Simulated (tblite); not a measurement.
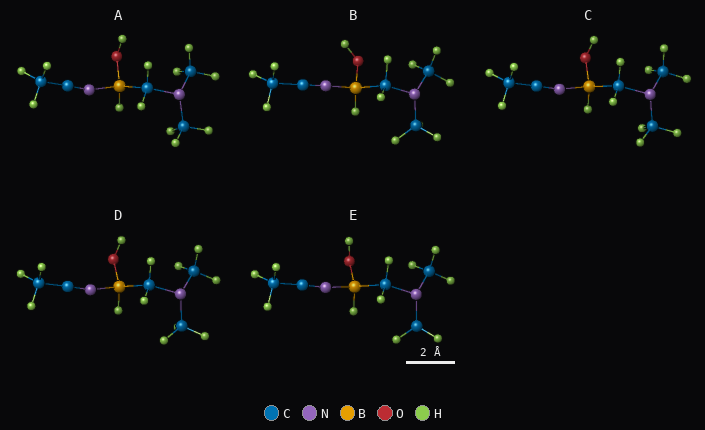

5 geometries from one relaxation of C₅H₁₃BN₂O, in shuffled order. A ball-and-stick model, seen from a free direction.

Level of theory: GFN2-xTB geometry optimisation, gas phase in tblite. 

Question: Order the frames from highest to lowest energy.

Answer: B, E, D, C, A. They are steps 0, 14, 27, 45, 116, at +20.0 kcal/mol, +4.02 kcal/mol, +2.04 kcal/mol, +0.60 kcal/mol relative to the last. An H atom moves most after the best rigid fit: 0.90 Å. By element the largest moves are H 0.90 Å, O 0.33 Å, N 0.28 Å, B 0.27 Å, C 0.18 Å. Near-neighbour distances that change, for instance: B–C 1.580 → 1.668 Å, C–C 1.490 → 1.430 Å, B–O 1.488 → 1.434 Å, B–N 1.493 → 1.541 Å. Among the angles between lasting bonds that change: C–N–B 178.0° → 164.6°, O–B–C 107.0° → 116.3°, N–B–C 110.4° → 101.3°. Groups turn about B–O by about 55°, C–N by about 40°. Over 116 geometry steps the energy falls by 20.0 kcal/mol.

The GFN2-xTB geometry optimisation behind this (22 atoms in its input) took 1.4 s of wall time on one thread of Arm Neoverse N1, with a peak memory of 0.18 GiB. The host was shared with other jobs, which can slow a run.
